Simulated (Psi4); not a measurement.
# CuH$_{2}$ClO (charge +1): single-point calculation

System: CuH$_{2}$ClO, charge +1, multiplicity 2.
Method: HF/3-21G, UHF (Psi4 1.11).

The run did not end well. The geometry is that of the parent species in another charge or spin state. The geometry comes from this level: PBE0-D4/def2-TZVP.

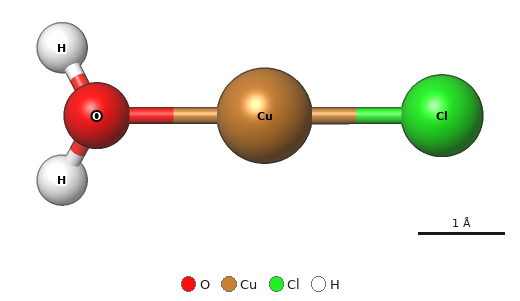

Figure 1. The structure as given in the input (ball-and-stick view, seen on its broad side). Sticks mark near contacts. Bond lengths as drawn: Cl–Cu 2.07 Å, Cu–O 1.96 Å and H–O 0.96 Å.

## The input (run.py)
```python
import psi4

psi4.set_memory(1600000000)
psi4.set_num_threads(1)
psi4.core.set_output_file('run.log', False)

molecule = psi4.geometry("""
1 2
O     -0.651300     0.716900    -0.357000
Cu     0.713600    -0.423800     0.458100
Cl     2.150600    -1.649200     1.309900
H     -1.560200     0.489100    -0.137400
H     -0.602700     0.793300    -1.315100
symmetry c1
""")

psi4.set_options({
    'basis': '3-21G',
    'reference': 'uhf',
    'puream': True,
    'e_convergence': 1e-09,
    'd_convergence': 1e-08,
    'scf_type': 'pk',
    'maxiter': 200,
})

E, wfn = psi4.energy("hf", molecule=molecule, return_wfn=True)
psi4.oeprop(wfn, "LOWDIN_CHARGES", "DIPOLE", "MULLIKEN_CHARGES")
print(f'total energy {E:.8f} hartree = {E * 27.211386:.5f} eV')
for k, v in sorted(psi4.core.scalar_variables().items()):
    print(f'{k:45s} {v:18.10f}')
```

Machine: 1 thread of Intel Xeon (Granite Rapids), 12 GiB of memory available, shared host.

Launch command:
```bash
python run.py
```

## What the program printed
```
=> Loading Basis Set <=

    Name: 3-21G
    Role: ORBITAL
    Keyword: BASIS

         ---------------------------------------------------------
                                   SCF
                              UHF Reference
                        1 Threads,   1525 MiB Core
         ---------------------------------------------------------

  ==> Geometry <==

    Molecular point group: c1
    Full point group: C1

    Geometry (in Angstrom), charge = 1, multiplicity = 2:

       Center              X                  Y                   Z               Mass
    ------------   -----------------  -----------------  -----------------  -----------------
         O           -1.578866011817     1.334462026488    -0.939005622385    15.994914619570
         CU          -0.213966011817     0.193762026488    -0.123905622385    62.929597720000
         CL           1.223033988183    -1.031637973512     0.727894377615    34.968852682000
         H           -2.487766011817     1.106662026488    -0.719405622385     1.007825032230
         H           -1.530266011817     1.410862026488    -1.897105622385     1.007825032230

  Running in c1 symmetry.

  Rotational constants: A =     11.08023  B =      0.07971  C =      0.07937 [cm^-1]
  Rotational constants: A = 332176.93331  B =   2389.51072  C =   2379.45668 [MHz]
  Nuclear repulsion =  231.825758358598478

  Charge       = 1
  Multiplicity = 2
  Electrons    = 55
  Nalpha       = 28
  Nbeta        = 27

  ==> Algorithm <==

  SCF Algorithm Type is PK.
  DIIS enabled.
  MOM disabled.
  Fractional occupation disabled.
  Guess Type is SAD.
  Energy threshold   = 1.00e-09
  Density threshold  = 1.00e-08
  Integral threshold = 1.00e-12

  ==> Primary Basis <==

  Basis Set: 3-21G
    Blend: 3-21G
    Number of shells: 27
    Number of basis functions: 53
    Number of Cartesian functions: 55
    Spherical Harmonics?: true
    Max angular momentum: 2

  ==> Integral Setup <==

  Using in-core PK algorithm.
   Calculation information:
      Number of atoms:                   5
      Number of AO shells:              27
      Number of primitives:             54
      Number of atomic orbitals:        55
      Number of basis functions:        53

      Integral cutoff                 1.00e-12
      Number of threads:                 1

  Performing in-core PK
  Using 2049192 doubles for integral storage.
  We computed 56245 shell quartets total.
  Whereas there are 71631 unique shell quartets.

  ==> DiskJK: Disk-Based J/K Matrices <==

    J tasked:                  Yes
    K tasked:                  Yes
    wK tasked:                  No
    Memory [MiB]:             1144
    Schwarz Cutoff:          1E-12

  Minimum eigenvalue in the overlap matrix is 3.7137565340E-02.
  Reciprocal condition number of the overlap matrix is 1.0936022863E-02.
    Using symmetric orthogonalization.

  ==> Pre-Iterations <==

  SCF Guess: Superposition of Atomic Densities via on-the-fly atomic UHF (no occupation information).

   -------------------------
    Irrep   Nso     Nmo
   -------------------------
     A         53      53
   -------------------------
    Total      53      53
   -------------------------

  ==> Iterations <==

                        Total Energy        Delta E     RMS |[F,P]|

   @UHF iter SAD: -2160.50488799551886   -2.16050e+03   0.00000e+00
   @UHF iter   1: -2161.39865293594630   -8.93765e-01   5.96441e-02 DIIS/ADIIS
   @UHF iter   2: -2121.48705352737261    3.99116e+01   6.94020e-02 DIIS/ADIIS
   @UHF iter   3: -2163.14761262730917   -4.16606e+01   1.27934e-02 DIIS/ADIIS
   @UHF iter   4: -2163.32099052398189   -1.73378e-01   5.84008e-03 DIIS/ADIIS
   @UHF iter   5: -2163.37372104197220   -5.27305e-02   1.37272e-03 DIIS/ADIIS
   @UHF iter   6: -2163.38853626264881   -1.48152e-02   2.67329e-03 DIIS/ADIIS
   @UHF iter   7: -2163.39601127975493   -7.47502e-03   2.27760e-03 DIIS/ADIIS
   @UHF iter   8: -2163.39401921616536    1.99206e-03   2.28668e-03 DIIS/ADIIS
   @UHF iter   9: -2163.38566738184727    8.35183e-03   1.22796e-03 DIIS/ADIIS
[... 181 lines of further cycles ...]
   @UHF iter 191: -2163.37755066122827    4.50145e-03   1.13726e-03 DIIS/ADIIS
   @UHF iter 192: -2163.38110008040803   -3.54942e-03   7.64326e-04 DIIS/ADIIS
   @UHF iter 193: -2163.38038075883287    7.19322e-04   7.94982e-04 DIIS/ADIIS
   @UHF iter 194: -2163.38117726511291   -7.96506e-04   7.45473e-04 DIIS/ADIIS
   @UHF iter 195: -2163.38242191824656   -1.24465e-03   7.35085e-04 DIIS/ADIIS
   @UHF iter 196: -2163.38300891018889   -5.86992e-04   7.26823e-04 DIIS/ADIIS
   @UHF iter 197: -2163.38140203974763    1.60687e-03   7.15030e-04 DIIS/ADIIS
   @UHF iter 198: -2163.38100700716086    3.95033e-04   6.95343e-04 DIIS/ADIIS
   @UHF iter 199: -2163.38162292916059   -6.15922e-04   6.43033e-04 DIIS/ADIIS
   @UHF iter 200: -2163.38204089049168   -4.17961e-04   6.76023e-04 DIIS/ADIIS

PsiException: Could not converge SCF iterations in 200 iterations.

  Failed to converge.
```

## Outcome

```json
{"quantity": "outcome", "value": "not converged"}
{"quantity": "wall time", "value": "4.8 s"}
{"quantity": "peak memory", "value": "0.21 GiB"}
```

## What went wrong

The run did not converge: “psi4.driver.p4util.exceptions.SCFConvergenceError: Could not converge SCF iterations in 200 iterations.” Its last values aren't those of a finished run.
